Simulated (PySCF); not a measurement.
**Run report: C7H11N, NMR shielding calculation**

The run: NMR shielding calculation of C7H11N. Method and program: GIAO PBE0/pcSseg-1 NMR shielding, non-relativistic, gas phase (PySCF 2.14.0).

The geometry comes from this level: GFN2-xTB, MD frame at 250 fs, 200 K. It belongs to a series of runs on one base structure; here: MD frame at 250 fs, 200 K. Figures and captions count atoms from 1; the log counts them from 0 in places.

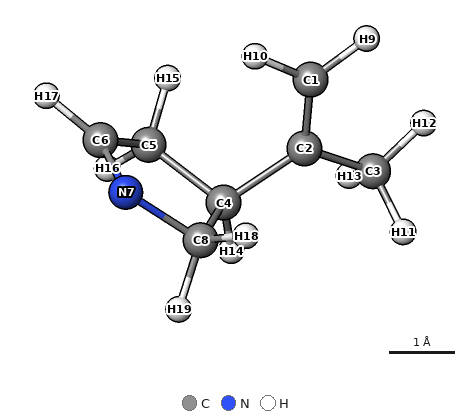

**Figure 1.** The input geometry (ball-and-stick view, seen at a tilt; atoms are numbered from 1 in the order of the input).

Input:
```
{"job": {"kind": "nmr", "xc": "PBE0", "basis": "pcSseg-1", "pop": false}, "charge": 0, "multiplicity": 1}
C      1.169500     0.175000     1.126600
C      0.961300    -0.540500     0.065200
C      2.081400    -0.958700    -0.752400
C     -0.412600    -0.823300    -0.527000
C     -1.166900     0.479800    -0.681900
C     -2.172100     0.411100     0.474900
N     -2.250500    -0.712800     1.066700
C     -1.254200    -1.637600     0.516700
H      2.123100     0.405400     1.607100
H      0.311100     0.613800     1.711800
H      2.197100    -2.032300    -0.805900
H      3.002600    -0.580500    -0.306300
H      1.975600    -0.579300    -1.812300
H     -0.313500    -1.304300    -1.507700
H     -0.563200     1.353800    -0.420900
H     -1.673300     0.602200    -1.634800
H     -2.784500     1.294900     0.678800
H     -0.770500    -2.043800     1.355800
H     -1.837700    -2.445900    -0.031400
```

The first line tells a small driver script what to run in PySCF; the rest is the geometry in Å.

Hardware: 1 CPU thread, shared host.

Launch command:
```bash
OMP_NUM_THREADS=1 python <driver script> task.json out
```

Output:
```
coarse grid: 15488 points
cycle   1  E = -327.5149012853  dE =  1.078e+00  |g| = 4.515e-01  |ddm| = 3.882e+00
cycle   2  E = -327.4885148506  dE =  2.639e-02  |g| = 5.802e-01  |ddm| = 9.849e-01
cycle   3  E = -327.5672942119  dE = -7.878e-02  |g| = 1.346e-01  |ddm| = 5.758e-01
cycle   4  E = -327.5708677905  dE = -3.574e-03  |g| = 4.424e-02  |ddm| = 1.237e-01
cycle   5  E = -327.5713131684  dE = -4.454e-04  |g| = 6.028e-03  |ddm| = 4.873e-02
cycle   6  E = -327.5713203865  dE = -7.218e-06  |g| = 2.492e-03  |ddm| = 1.007e-02
final grid: 148544 points
cycle   7  E = -327.6205504340  dE = -5.069e-05  |g| = 9.150e-03  |ddm| = 4.320e-02
cycle   8  E = -327.6205370108  dE =  1.342e-05  |g| = 1.176e-02  |ddm| = 2.137e-02
cycle   9  E = -327.6205723798  dE = -3.537e-05  |g| = 1.681e-03  |ddm| = 1.277e-02
cycle  10  E = -327.6205730569  dE = -6.772e-07  |g| = 3.562e-04  |ddm| = 1.651e-03
cycle  11  E = -327.6205730845  dE = -2.758e-08  |g| = 1.130e-04  |ddm| = 4.216e-04
cycle  12  E = -327.6205730867  dE = -2.154e-09  |g| = 5.794e-05  |ddm| = 1.335e-04
cycle  13  E = -327.6205730873  dE = -6.696e-10  |g| = 1.470e-05  |ddm| = 5.361e-05
```

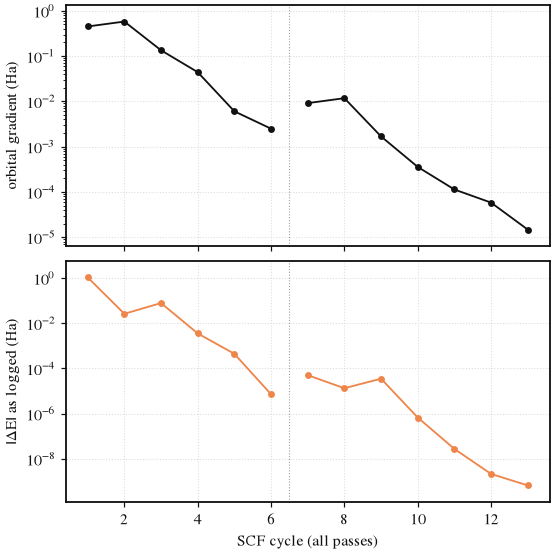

**Figure 2.** Convergence of the self-consistent field: orbital gradient and size of the energy change against the SCF cycle. The dotted line marks the change from a coarse to the final integration grid. The first 6 cycles use a coarse grid, the final grid takes over at cycle 7, and the field converges after 13 cycles in all.

```
converged SCF energy = -327.6205730873

GIAO shielding tensors (ppm)
atom      isotropic    diamagn.    paramagn.     s11        s22        s33       span
  0 C       76.879     257.018    -180.139    -22.678     99.682    153.632    176.311
  1 C       24.033     261.229    -237.196    -95.615      5.724    161.991    257.606
  2 C      155.132     245.411     -90.279    130.743    150.536    184.118     53.375
  3 C      143.916     249.330    -105.414    126.869    140.070    164.808     37.939
  4 C      128.000     251.138    -123.138    101.505    123.951    158.545     57.040
  5 C       10.294     256.877    -246.583    -89.754     25.983     94.654    184.408
  6 N     -131.379     329.243    -460.621   -496.720   -103.126    205.709    702.429
  7 C      105.994     247.044    -141.049     64.832    108.515    144.636     79.805
  8 H       26.359      31.507      -5.148     24.814     25.300     28.964      4.150
  9 H       26.575      32.519      -5.943     23.410     25.198     31.119      7.709
 10 H       29.566      28.779       0.787     26.284     27.784     34.632      8.348
 11 H       29.653      29.407       0.246     25.422     28.580     34.957      9.535
 12 H       28.868      28.605       0.263     25.048     27.837     33.719      8.671
 13 H       29.275      34.334      -5.059     26.010     27.664     34.152      8.142
 14 H       28.975      33.029      -4.054     25.400     29.100     32.426      7.026
 15 H       28.638      31.570      -2.932     24.622     27.032     34.261      9.640
 16 H       23.650      29.573      -5.923     21.785     23.071     26.095      4.309
 17 H       27.749      31.762      -4.013     24.376     27.950     30.920      6.544
 18 H       26.337      28.674      -2.336     22.273     25.374     31.364      9.091
```

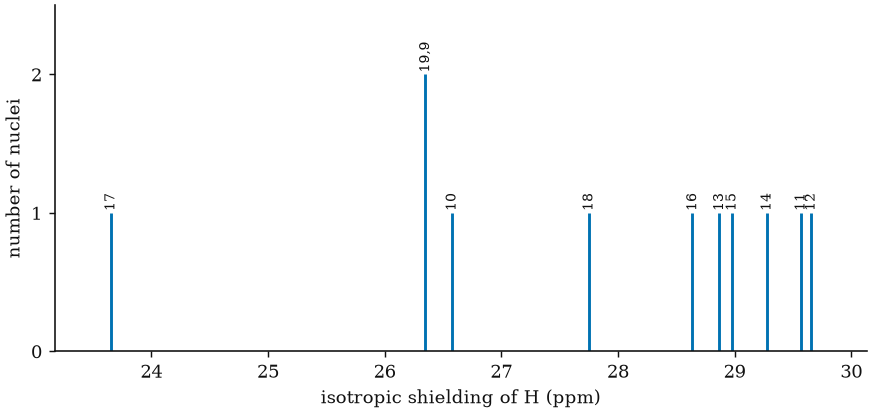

**Figure 3.** Isotropic shieldings of the hydrogen nuclei in this fixed geometry, labelled by atom number; shielding grows to the right, so chemical shift grows to the left. The least shielded is H17 (23.7 ppm), the most shielded H12 (29.7 ppm).

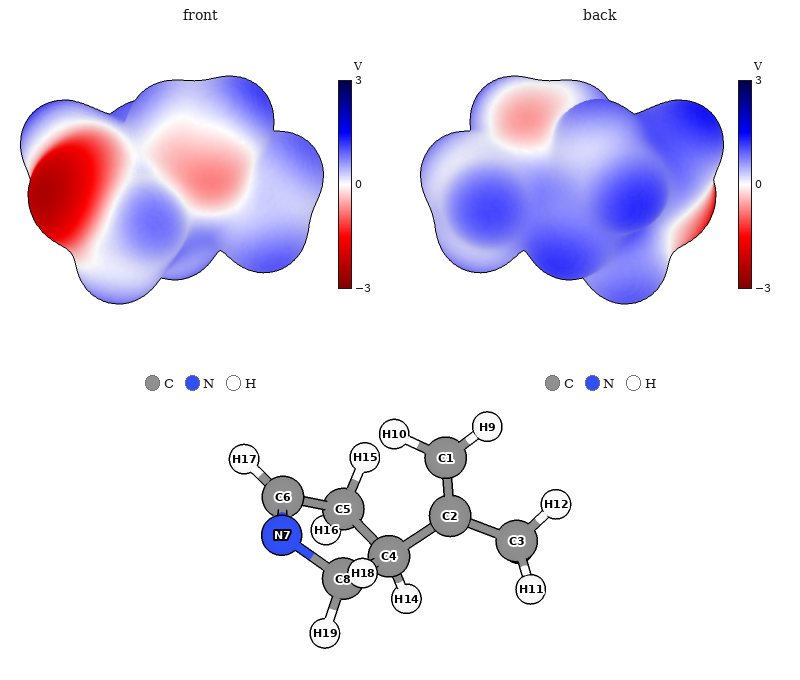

**Figure 4.** The electrostatic potential painted on the density surface at 0.004 e/bohr³, seen at a tilt and from behind; the colour scale runs from red (negative) to blue (positive). The bare structure is drawn below in the same view. Its dipole moment is 2.31 D.

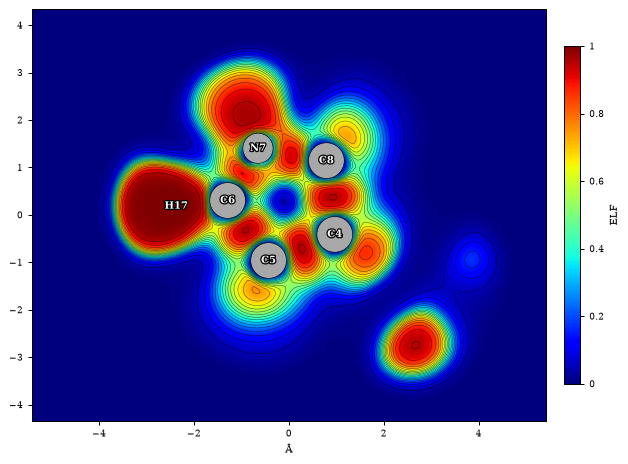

**Figure 5.** Electron localisation function on the plane of atoms N7, C6 and H17. Grey discs, where drawn, cover atomic cores. Atoms in the plane: C, N and H. C–N (1.27 Å): the ELF peaks at about 0.90 between the atoms (a double or triple bond). C–N (1.47 Å): the ELF peaks at about 0.90 between the atoms (localised, shared-pair bonding).

Results in brief:

| quantity | value |
| --- | --- |
| outcome | converged |
| total energy | −327.620573 hartree |
| HOMO | −6.99 eV |
| LUMO | 0.02 eV |
| dipole moment | 2.31 D |
| isotropic shielding, C | 10.3 to 155.1 ppm |
| isotropic shielding, N | −131.4 ppm |
| isotropic shielding, H | 23.7 to 29.7 ppm |
| wall time | 1.8 min |
| peak memory | 1 GiB |

Hardware: one thread of Intel Xeon at 2.5 GHz. The machine was shared with other jobs.
